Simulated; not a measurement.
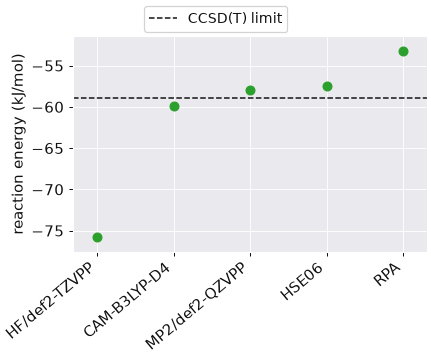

Electronic reaction energy of CH₃AlClFO ([OH][Al]([F])[CH2]Cl) + BHSeClF (FB(Cl)[SeH]) → AlH₂SeOF ([OH][Al]([F])[SeH]) + CH₂BCl₂F (FB(Cl)CCl) (SMILES in brackets) at several levels (functionals in def2-TZVPP unless a basis is named), isolated molecules at PBE0-D4 triple-zeta geometries, minima by their frequencies, no zero-point or thermal terms. The line is frozen-core CCSD(T) at the basis limit (MP2 extrapolated from triple and quadruple zeta, plus CCSD(T) less MP2 in a smaller set). RPA holds a correlation term that converges slowly with the basis, so part of the distance to the limit is basis error. No dispersion term is added to HSE06. The distance of MP2/def2-QZVPP to the limit includes basis error.

### What do zero-point energy and temperature add?

Zero-point change 2.3 kJ/mol; at 298.15 K and 1 bar the CCSD(T) limit plus thermal terms gives an enthalpy of reaction of −56.5 and a free energy of −57.8 kJ/mol (harmonic PBE0-D4 modes, ideal gas).

### What range do the values span, the line included?

From −75.7 kJ/mol (HF/def2-TZVPP) to −53.2 kJ/mol (RPA).

Known limits of this run: no scalar relativity up to krypton; outer-core shells are correlated without core-valence functions, which makes the correlated values less sure; one conformer of each flexible molecule.
